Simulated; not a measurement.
# Phosphorus, beta-Sn type under PBEsol: from relaxation to bulk modulus, part 2 of 2

The plan for phosphorus in the beta-Sn type structure: relax it, solve it on a dense k-mesh, then scale the cell to 7 volumes from 88 to 112 % of the relaxed one and try a fit of the equation of state. Spin polarisation is left out. The k-meshes are 13×13×9 for the relaxation; 21×21×15 for the dense run; 14×14×11 for the volumes.

DFT, PBEsol, plane waves (420 eV) with PAW, scalar-relativistic. Earlier steps stand in the parts before.

## (3) Single point on a dense mesh

File input.yaml:

```yaml
crystal:
  lattice:
    - [-2.4250856934, 2.7700015811, 1.2669939697]
    - [2.7700015811, -2.4250856934, 1.2669939697]
    - [2.3313228882, 2.3313228882, -0.6352798897]
  atoms:
    - { symbol: P, position: [0.975270072, 0.024729928, 1.0] }
    - { symbol: P, position: [0.774729928, 0.225270072, 0.5] }
hamiltonian:
  xc: pbesol
  pseudopotentials:
    kind: paw
    paw:
      P: "pseudopotentials/P.paw"
basis:
  ecutwfc: 420
  fft_grid_basis: typed
kpoints:
  mp_grid: { grid: [21, 21, 15], shift: [0, 0, 0] }
magnetization:
  spin_polarized: false
scf:
  occupations: { method: fermi_dirac, width: 0.1 }
output:
  write_density: true
  write_potential: true
  elf: true
  volumetric_format: npy
```

What it wrote, cut to the lines that bear on the results:

```text
Warning: <dir> the record states the generating functional pbe (its physics header spells it `PBE`), which answers neither for hamiltonian.xc's functional nor for the pbesol family's — results may be inconsistent (PPs are generated against a specific XC)
Warning: RAYON_NUM_THREADS=2 ignored (pool sized by the plan → 2); use --threads N
[...]
Pseudopotentials: kind: paw
Pseudopotential: P, paw, valence charge 5, recommended cutoff 420 eV (normal), <dir>
Functional definition: PBEsol
[...]
Crystal: 2 atoms, lattice volume = 31.829 Å³
Basis set: ecut = 420 eV, 631 PW (Γ)
Bands: 9, of which v1, the nominal top of the filled ones, is band 5 counted from 1 (4 counted from 0)
Symmetry: 4 space group operations
Space group: C2/c (ITA 15), of the structure as read, at distance tolerance 3.2e-5 Å
k-points: 1738 of 6615
[...]
SCF iter   1: F=—  HF=-1479.834948 eV  |F-HF|=—  |Δ(HF+E_count)|=         —  Δρ=3.27e-3  dr2=4.08e-3  ethr=1.77e-3  ⟨swp⟩=6.2  Hψ=133826  notcnv=0
[...]
SCF iter   7: F=-1479.833775 eV  HF=-1479.833775 eV  |F-HF|=1.66e-9  |Δ(HF+E_count)|=   3.71e-8  Δρ=2.30e-6  dr2=2.23e-9  ethr=1.00e-9  ⟨swp⟩=2.0  Hψ=29844  notcnv=0
[...]
SCF converged after 7 iterations
Free energy (F): -1479.833775 eV
[...]
E sigma→0 (E₀):  -1479.823177 eV
Entropy (-TS):   -0.021196 eV (-10.598 meV/atom)
Fermi energy:    9.647416 eV
[...]
--- Band table (eV; the first three rows and the last of 1738) ---
  k-point 0: bands = ["-6.3593", "2.5696", "4.7372", "5.0848", "10.0158", "13.7502", "14.4709", "16.0104", "16.4661"]
[...]
```

It took 23 s on 2 threads of Arm Neoverse V1, shared host; peak memory 0.72 GiB.

The maps below are laid out on this run's own conventional cell (a, b, c = 2.581, 7.347, 3.358 Å).

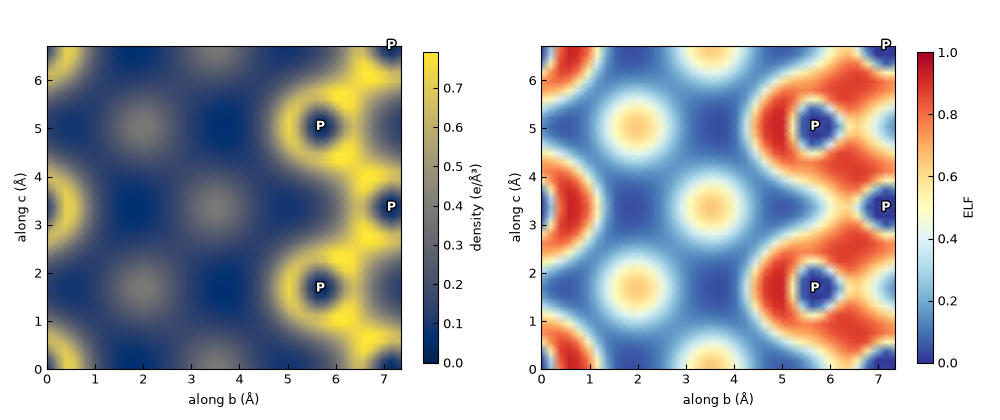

Density (left) and ELF (right) in a lattice plane of the grid's cell (edges 7.35 and 3.36 Å, at 0.000 of the third edge), which holds P. Only atoms in the plane are labelled. Both are smooth fields of the valence electrons: close to the nuclei they are not physical.

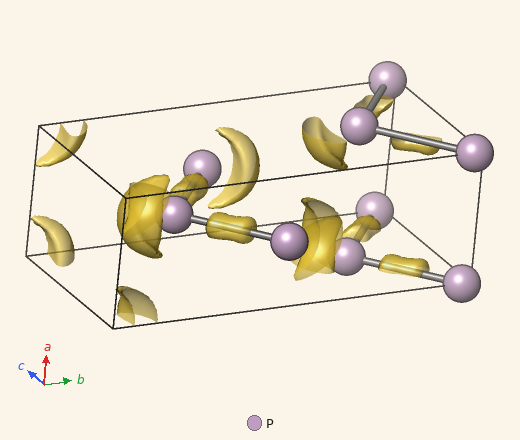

Surface of ELF = 0.85, drawn in one cell.

Maxima of ELF outside the ion cores: 0.93 in the shell around P, 0.8 Å from P; 0.93 beside P, off the lines to its neighbours, 0.8 Å from P; 0.88 on the P–P line, 1.0 Å from P.

## (4) At 88 % of the relaxed volume

File input.yaml:

```yaml
crystal:
  lattice:
    - [-2.3239207493, 2.6544481159, 1.2141400131]
    - [2.6544481159, -2.3239207493, 1.2141400131]
    - [2.2340693559, 2.2340693559, -0.6087785357]
  atoms:
    - { symbol: P, position: [0.975270072, 0.024729928, 1.0] }
    - { symbol: P, position: [0.774729928, 0.225270072, 0.5] }
hamiltonian:
  xc: pbesol
  pseudopotentials:
    kind: paw
    paw:
      P: "pseudopotentials/P.paw"
basis:
  ecutwfc: 420
  fft_grid_basis: typed
kpoints:
  mp_grid: { grid: [14, 14, 11], shift: [0, 0, 0] }
magnetization:
  spin_polarized: false
scf:
  occupations: { method: fermi_dirac, width: 0.1 }
  lower_state_search: "off"
output:
  stress: true
```

What it wrote, cut to the lines that bear on the results:

```text
Warning: <dir> the record states the generating functional pbe (its physics header spells it `PBE`), which answers neither for hamiltonian.xc's functional nor for the pbesol family's — results may be inconsistent (PPs are generated against a specific XC)
Warning: RAYON_NUM_THREADS=2 ignored (pool sized by the plan → 2); use --threads N
[...]
[... 3 set-up lines as earlier in the session ...]
[...]
Crystal: 2 atoms, lattice volume = 28.009 Å³
Basis set: ecut = 420 eV, 545 PW (Γ)
Bands: 9, of which v1, the nominal top of the filled ones, is band 5 counted from 1 (4 counted from 0)
[... 1 set-up line as earlier in the session ...]
Space group: C2/c (ITA 15), of the structure as read, at distance tolerance 3.0e-5 Å
k-points: 582 of 2156
[...]
SCF iter   1: F=—  HF=-1479.657807 eV  |F-HF|=—  |Δ(HF+E_count)|=         —  Δρ=3.68e-3  dr2=4.45e-3  ethr=1.77e-3  ⟨swp⟩=5.9  Hψ=43783  notcnv=0
[...]
SCF iter   7: F=-1479.656661 eV  HF=-1479.656661 eV  |F-HF|=1.33e-9  |Δ(HF+E_count)|=   5.19e-8  Δρ=2.05e-6  dr2=1.74e-9  ethr=1.00e-9  ⟨swp⟩=4.4  Hψ=16417  notcnv=0
[...]
SCF converged after 7 iterations
Free energy (F): -1479.656661 eV
[...]
E sigma→0 (E₀):  -1479.646605 eV
Entropy (-TS):   -0.020112 eV (-10.056 meV/atom)
Fermi energy:    11.602276 eV
[...]
--- Stress (GPa, compression-positive) ---
       17.763592       2.638660      -0.909782
        2.638660      17.763592      -0.909782
       -0.909782      -0.909782      13.934079
  P = ⅓ Tr σ = 16.4871 GPa (164.871 kbar)
```

Wall time 5.6 s (2 threads of Arm Neoverse V1, shared host); peak memory 0.41 GiB.

## (5) At 92 % of the relaxed volume

Changes to input.yaml since step 4:

```diff
@@ -2,5 +2,5 @@
   lattice:
-    - [-2.3239207493, 2.6544481159, 1.2141400131]
-    - [2.6544481159, -2.3239207493, 1.2141400131]
-    - [2.2340693559, 2.2340693559, -0.6087785357]
+    - [-2.358611248, 2.6940725864, 1.2322641778]
+    - [2.6940725864, -2.358611248, 1.2322641778]
+    - [2.2674185913, 2.2674185913, -0.6178661223]
   atoms:
@@ -26 +26,5 @@
   stress: true
+  write_density: true
+  write_potential: true
+  elf: true
+  volumetric_format: npy
```

What it wrote, cut to the lines that bear on the results:

```text
Warning: <dir> the record states the generating functional pbe (its physics header spells it `PBE`), which answers neither for hamiltonian.xc's functional nor for the pbesol family's — results may be inconsistent (PPs are generated against a specific XC)
Warning: RAYON_NUM_THREADS=2 ignored (pool sized by the plan → 2); use --threads N
[...]
[... 3 set-up lines as earlier in the session ...]
[...]
Crystal: 2 atoms, lattice volume = 29.282 Å³
Basis set: ecut = 420 eV, 581 PW (Γ)
Bands: 9, of which v1, the nominal top of the filled ones, is band 5 counted from 1 (4 counted from 0)
[... 1 set-up line as earlier in the session ...]
Space group: C2/c (ITA 15), of the structure as read, at distance tolerance 3.1e-5 Å
k-points: 582 of 2156
[...]
SCF iter   1: F=—  HF=-1479.761696 eV  |F-HF|=—  |Δ(HF+E_count)|=         —  Δρ=3.44e-3  dr2=4.05e-3  ethr=1.77e-3  ⟨swp⟩=6.0  Hψ=44259  notcnv=0
[...]
SCF iter   7: F=-1479.760608 eV  HF=-1479.760608 eV  |F-HF|=1.21e-9  |Δ(HF+E_count)|=   4.79e-8  Δρ=1.91e-6  dr2=1.57e-9  ethr=1.00e-9  ⟨swp⟩=10.0  Hψ=36993  notcnv=0
[...]
SCF converged after 7 iterations
Free energy (F): -1479.760608 eV
[...]
E sigma→0 (E₀):  -1479.750818 eV
Entropy (-TS):   -0.019579 eV (-9.790 meV/atom)
Fermi energy:    10.899682 eV
[...]
--- Stress (GPa, compression-positive) ---
       10.667617       1.621499      -0.551986
        1.621499      10.667617      -0.551986
       -0.551986      -0.551986       8.351488
  P = ⅓ Tr σ = 9.8956 GPa (98.956 kbar)
--- Band table (eV; the first three rows and the last of 582) ---
  k-point 0: bands = ["-5.9389", "3.9053", "5.5565", "5.9960", "10.9156", "15.4051", "16.1487", "17.6018", "18.1137"]
[...]
```

It took 8.2 s on 2 threads of Arm Neoverse V1, shared host; peak memory 0.42 GiB.

## (6) At 96 % of the relaxed volume

Changes to input.yaml since step 5:

```diff
@@ -2,5 +2,5 @@
   lattice:
-    - [-2.358611248, 2.6940725864, 1.2322641778]
-    - [2.6940725864, -2.358611248, 1.2322641778]
-    - [2.2674185913, 2.2674185913, -0.6178661223]
+    - [-2.3923102473, 2.7325645381, 1.2498703305]
+    - [2.7325645381, -2.3923102473, 1.2498703305]
+    - [2.2998146624, 2.2998146624, -0.6266939739]
   atoms:
```

What it wrote, cut to the lines that bear on the results:

```text
Warning: <dir> the record states the generating functional pbe (its physics header spells it `PBE`), which answers neither for hamiltonian.xc's functional nor for the pbesol family's — results may be inconsistent (PPs are generated against a specific XC)
Warning: RAYON_NUM_THREADS=2 ignored (pool sized by the plan → 2); use --threads N
[...]
[... 3 set-up lines as earlier in the session ...]
[...]
Crystal: 2 atoms, lattice volume = 30.555 Å³
Basis set: ecut = 420 eV, 599 PW (Γ)
Bands: 9, of which v1, the nominal top of the filled ones, is band 5 counted from 1 (4 counted from 0)
[... 2 set-up lines as earlier in the session ...]
k-points: 582 of 2156
[...]
SCF iter   1: F=—  HF=-1479.818030 eV  |F-HF|=—  |Δ(HF+E_count)|=         —  Δρ=3.22e-3  dr2=3.62e-3  ethr=1.77e-3  ⟨swp⟩=6.0  Hψ=44657  notcnv=0
[...]
SCF iter   7: F=-1479.817050 eV  HF=-1479.817050 eV  |F-HF|=1.59e-9  |Δ(HF+E_count)|=   5.49e-8  Δρ=2.14e-6  dr2=2.07e-9  ethr=1.00e-9  ⟨swp⟩=10.3  Hψ=37794  notcnv=0
[...]
SCF converged after 7 iterations
Free energy (F): -1479.817050 eV
[...]
E sigma→0 (E₀):  -1479.807424 eV
Entropy (-TS):   -0.019253 eV (-9.626 meV/atom)
Fermi energy:    10.243540 eV
[...]
--- Stress (GPa, compression-positive) ---
        4.890984       0.793591      -0.278717
        0.793591       4.890984      -0.278717
       -0.278717      -0.278717       3.680041
  P = ⅓ Tr σ = 4.4873 GPa (44.873 kbar)
--- Band table (eV; the first three rows and the last of 582) ---
  k-point 0: bands = ["-6.1584", "3.2148", "5.1318", "5.5201", "10.4488", "14.5445", "15.2786", "16.7765", "17.3731"]
[...]
```

Wall time 8.9 s (2 threads of Arm Neoverse V1, shared host); peak memory 0.43 GiB.

## (7) At 100 % of the relaxed volume

Changes to input.yaml since step 6:

```diff
@@ -2,5 +2,5 @@
   lattice:
-    - [-2.3923102473, 2.7325645381, 1.2498703305]
-    - [2.7325645381, -2.3923102473, 1.2498703305]
-    - [2.2998146624, 2.2998146624, -0.6266939739]
+    - [-2.4250856934, 2.7700015811, 1.2669939697]
+    - [2.7700015811, -2.4250856934, 1.2669939697]
+    - [2.3313228882, 2.3313228882, -0.6352798897]
   atoms:
@@ -26,5 +26 @@
   stress: true
-  write_density: true
-  write_potential: true
-  elf: true
-  volumetric_format: npy
```

What it wrote, cut to the lines that bear on the results:

```text
Warning: <dir> the record states the generating functional pbe (its physics header spells it `PBE`), which answers neither for hamiltonian.xc's functional nor for the pbesol family's — results may be inconsistent (PPs are generated against a specific XC)
Warning: RAYON_NUM_THREADS=2 ignored (pool sized by the plan → 2); use --threads N
[...]
[... 3 set-up lines as earlier in the session ...]
[...]
Crystal: 2 atoms, lattice volume = 31.829 Å³
Basis set: ecut = 420 eV, 631 PW (Γ)
Bands: 9, of which v1, the nominal top of the filled ones, is band 5 counted from 1 (4 counted from 0)
[... 2 set-up lines as earlier in the session ...]
k-points: 582 of 2156
[...]
SCF iter   1: F=—  HF=-1479.835403 eV  |F-HF|=—  |Δ(HF+E_count)|=         —  Δρ=3.04e-3  dr2=3.25e-3  ethr=1.77e-3  ⟨swp⟩=6.2  Hψ=44616  notcnv=0
[...]
SCF iter   7: F=-1479.834518 eV  HF=-1479.834518 eV  |F-HF|=2.81e-9  |Δ(HF+E_count)|=   6.89e-8  Δρ=2.83e-6  dr2=3.69e-9  ethr=1.00e-9  ⟨swp⟩=4.9  Hψ=17139  notcnv=0
[...]
SCF converged after 7 iterations
Free energy (F): -1479.834518 eV
[...]
E sigma→0 (E₀):  -1479.824938 eV
Entropy (-TS):   -0.019160 eV (-9.580 meV/atom)
Fermi energy:    9.631611 eV
[...]
--- Stress (GPa, compression-positive) ---
        0.184821       0.107088      -0.064638
        0.107088       0.184821      -0.064638
       -0.064638      -0.064638      -0.197936
  P = ⅓ Tr σ = 0.0572 GPa (0.572 kbar)
```

Wall time 6.5 s (2 threads of Arm Neoverse V1, shared host); peak memory 0.43 GiB.

## (8) At 104 % of the relaxed volume

Changes to input.yaml since step 7:

```diff
@@ -2,5 +2,5 @@
   lattice:
-    - [-2.4250856934, 2.7700015811, 1.2669939697]
-    - [2.7700015811, -2.4250856934, 1.2669939697]
-    - [2.3313228882, 2.3313228882, -0.6352798897]
+    - [-2.4569983753, 2.8064531505, 1.283666855]
+    - [2.8064531505, -2.4569983753, 1.283666855]
+    - [2.3620017075, 2.3620017075, -0.6436397943]
   atoms:
```

What it wrote, cut to the lines that bear on the results:

```text
Warning: <dir> the record states the generating functional pbe (its physics header spells it `PBE`), which answers neither for hamiltonian.xc's functional nor for the pbesol family's — results may be inconsistent (PPs are generated against a specific XC)
Warning: RAYON_NUM_THREADS=2 ignored (pool sized by the plan → 2); use --threads N
[...]
[... 3 set-up lines as earlier in the session ...]
[...]
Crystal: 2 atoms, lattice volume = 33.102 Å³
Basis set: ecut = 420 eV, 663 PW (Γ)
Bands: 9, of which v1, the nominal top of the filled ones, is band 5 counted from 1 (4 counted from 0)
[... 2 set-up lines as earlier in the session ...]
k-points: 582 of 2156
[...]
SCF iter   1: F=—  HF=-1479.820905 eV  |F-HF|=—  |Δ(HF+E_count)|=         —  Δρ=2.89e-3  dr2=2.92e-3  ethr=1.77e-3  ⟨swp⟩=6.3  Hψ=44838  notcnv=0
[...]
SCF iter   7: F=-1479.820095 eV  HF=-1479.820095 eV  |F-HF|=4.88e-9  |Δ(HF+E_count)|=   9.07e-8  Δρ=3.59e-6  dr2=6.39e-9  ethr=1.00e-9  ⟨swp⟩=4.9  Hψ=17665  notcnv=0
[...]
SCF converged after 7 iterations
Free energy (F): -1479.820095 eV
[...]
E sigma→0 (E₀):  -1479.810523 eV
Entropy (-TS):   -0.019143 eV (-9.571 meV/atom)
Fermi energy:    9.061155 eV
[...]
--- Stress (GPa, compression-positive) ---
       -3.648317      -0.472747       0.106018
       -0.472747      -3.648317       0.106018
        0.106018       0.106018      -3.403189
  P = ⅓ Tr σ = -3.5666 GPa (-35.666 kbar)
```

It took 6.4 s on 2 threads of Arm Neoverse V1, shared host; peak memory 0.43 GiB.

## (9) At 108 % of the relaxed volume

Changes to input.yaml since step 8:

```diff
@@ -2,5 +2,5 @@
   lattice:
-    - [-2.4569983753, 2.8064531505, 1.283666855]
-    - [2.8064531505, -2.4569983753, 1.283666855]
-    - [2.3620017075, 2.3620017075, -0.6436397943]
+    - [-2.4881029226, 2.8419816455, 1.2999175277]
+    - [2.8419816455, -2.4881029226, 1.2999175277]
+    - [2.3919036376, 2.3919036376, -0.6517879985]
   atoms:
@@ -26 +26,5 @@
   stress: true
+  write_density: true
+  write_potential: true
+  elf: true
+  volumetric_format: npy
```

What it wrote, cut to the lines that bear on the results:

```text
Warning: <dir> the record states the generating functional pbe (its physics header spells it `PBE`), which answers neither for hamiltonian.xc's functional nor for the pbesol family's — results may be inconsistent (PPs are generated against a specific XC)
Warning: RAYON_NUM_THREADS=2 ignored (pool sized by the plan → 2); use --threads N
[...]
[... 3 set-up lines as earlier in the session ...]
[...]
Crystal: 2 atoms, lattice volume = 34.375 Å³
Basis set: ecut = 420 eV, 683 PW (Γ)
Bands: 9, of which v1, the nominal top of the filled ones, is band 5 counted from 1 (4 counted from 0)
[... 1 set-up line as earlier in the session ...]
Space group: C2/c (ITA 15), of the structure as read, at distance tolerance 3.3e-5 Å
k-points: 582 of 2156
[...]
SCF iter   1: F=—  HF=-1479.780298 eV  |F-HF|=—  |Δ(HF+E_count)|=         —  Δρ=2.76e-3  dr2=2.62e-3  ethr=1.77e-3  ⟨swp⟩=6.4  Hψ=45066  notcnv=0
[...]
SCF iter   7: F=-1479.779575 eV  HF=-1479.779575 eV  |F-HF|=9.03e-9  |Δ(HF+E_count)|=   1.55e-7  Δρ=4.46e-6  dr2=1.16e-8  ethr=1.00e-9  ⟨swp⟩=11.4  Hψ=40723  notcnv=0
[...]
SCF converged after 7 iterations
Free energy (F): -1479.779575 eV
[...]
E sigma→0 (E₀):  -1479.769984 eV
Entropy (-TS):   -0.019183 eV (-9.591 meV/atom)
Fermi energy:    8.528318 eV
[...]
--- Stress (GPa, compression-positive) ---
       -6.768918      -0.962738       0.240364
       -0.962738      -6.768918       0.240364
        0.240364       0.240364      -6.062748
  P = ⅓ Tr σ = -6.5335 GPa (-65.335 kbar)
--- Band table (eV; the first three rows and the last of 582) ---
  k-point 0: bands = ["-6.7235", "1.4063", "4.0350", "4.3045", "9.2145", "12.3182", "13.0212", "14.6518", "14.8340"]
[...]
```

Run time: 9.8 s. Hardware: 2 threads of Arm Neoverse V1, shared host; peak memory 0.44 GiB.

## (10) At 112 % of the relaxed volume

Changes to input.yaml since step 9:

```diff
@@ -2,5 +2,5 @@
   lattice:
-    - [-2.4881029226, 2.8419816455, 1.2999175277]
-    - [2.8419816455, -2.4881029226, 1.2999175277]
-    - [2.3919036376, 2.3919036376, -0.6517879985]
+    - [-2.5184486319, 2.8766433744, 1.315771743]
+    - [2.8766433744, -2.5184486319, 1.315771743]
+    - [2.4210760693, 2.4210760693, -0.6597374161]
   atoms:
@@ -26,5 +26 @@
   stress: true
-  write_density: true
-  write_potential: true
-  elf: true
-  volumetric_format: npy
```

What it wrote, cut to the lines that bear on the results:

```text
Warning: <dir> the record states the generating functional pbe (its physics header spells it `PBE`), which answers neither for hamiltonian.xc's functional nor for the pbesol family's — results may be inconsistent (PPs are generated against a specific XC)
Warning: RAYON_NUM_THREADS=2 ignored (pool sized by the plan → 2); use --threads N
[...]
[... 3 set-up lines as earlier in the session ...]
[...]
Crystal: 2 atoms, lattice volume = 35.648 Å³
Basis set: ecut = 420 eV, 691 PW (Γ)
Bands: 9, of which v1, the nominal top of the filled ones, is band 5 counted from 1 (4 counted from 0)
[... 2 set-up lines as earlier in the session ...]
k-points: 582 of 2156
[...]
SCF iter   1: F=—  HF=-1479.718306 eV  |F-HF|=—  |Δ(HF+E_count)|=         —  Δρ=2.65e-3  dr2=2.39e-3  ethr=1.77e-3  ⟨swp⟩=6.8  Hψ=45387  notcnv=0
[...]
SCF iter   7: F=-1479.717687 eV  HF=-1479.717687 eV  |F-HF|=1.07e-8  |Δ(HF+E_count)|=   2.10e-7  Δρ=4.54e-6  dr2=1.36e-8  ethr=1.00e-9  ⟨swp⟩=3.7  Hψ=21778  notcnv=0
[...]
SCF converged after 7 iterations
Free energy (F): -1479.717687 eV
[...]
E sigma→0 (E₀):  -1479.708013 eV
Entropy (-TS):   -0.019348 eV (-9.674 meV/atom)
Fermi energy:    8.029431 eV
[...]
--- Stress (GPa, compression-positive) ---
       -9.306990      -1.373883       0.344447
       -1.373883      -9.306990       0.344447
        0.344447       0.344447      -8.274706
  P = ⅓ Tr σ = -8.9629 GPa (-89.629 kbar)
```

Run time: 7 s. Hardware: 2 threads of Arm Neoverse V1, shared host; peak memory 0.44 GiB.

## (11) Fitting the volumes

The cell was scaled evenly, with its shape and the fractional positions fixed.

```tsv
V (Å³/atom)	E − E₀ (meV/atom)	P from the stress (GPa)	P from the fit (GPa)
14.005	89.2	16.49	16.56
14.641	37.1	9.90	9.91
15.278	8.7	4.49	4.49
15.914	0.0	0.06	0.07
16.551	7.2	-3.57	-3.56
17.187	27.5	-6.53	-6.54
17.824	58.5	-8.96	-8.98
```

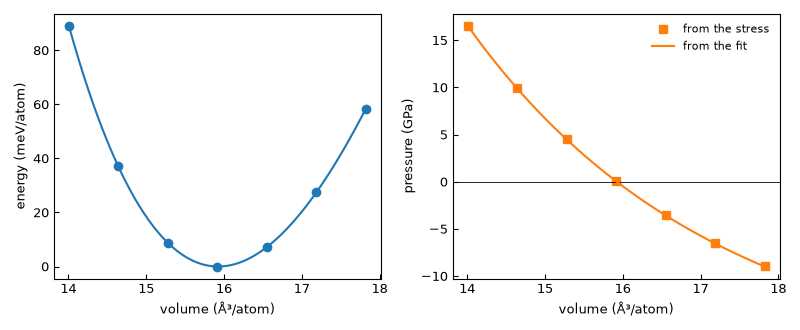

Energy and pressure against volume; the lines are the Birch-Murnaghan fit.

A third-order Birch-Murnaghan fit gives V₀ = 15.925 Å³/atom, B₀ = 100 GPa and B₀′ = 4.0; it misses no point by more than 0.03 meV/atom.

## (12) Results

This closing draws on all 2 parts.

| quantity | value |
| --- | --- |
| space group (spins left aside) | Cmcm (No. 63) |
| conventional cell | a = 2.581 Å, b = 7.347 Å, c = 3.358 Å |
| volume | 15.914 Å³/atom |
| shortest distance | 2.234 Å |
| gap on the mesh | none (levels filled in part) |
| relative to black phosphorus | +124 meV/atom |
| highest ELF outside the cores | 0.93, 0.78 Å from the nearest atom |
| V₀, B₀, B₀′ | 15.925 Å³/atom, 100 GPa, 4.0 |

In words: From the guessed start the volume shrank by 0.4 % in 18 steps. The cell has left its prototype: it ends as Cmcm. What follows belongs to that structure, not to the type named at the start. The mesh has less symmetry than the lattice, which may have let the distortion in. Against the reference form of phosphorus (black phosphorus, computed apart with the same settings) it stands 124 meV/atom higher. No gap shows: it is a metal or semimetal at this level. B₀ comes out at 100 GPa; letting shape and positions relax at each volume could only lower it.
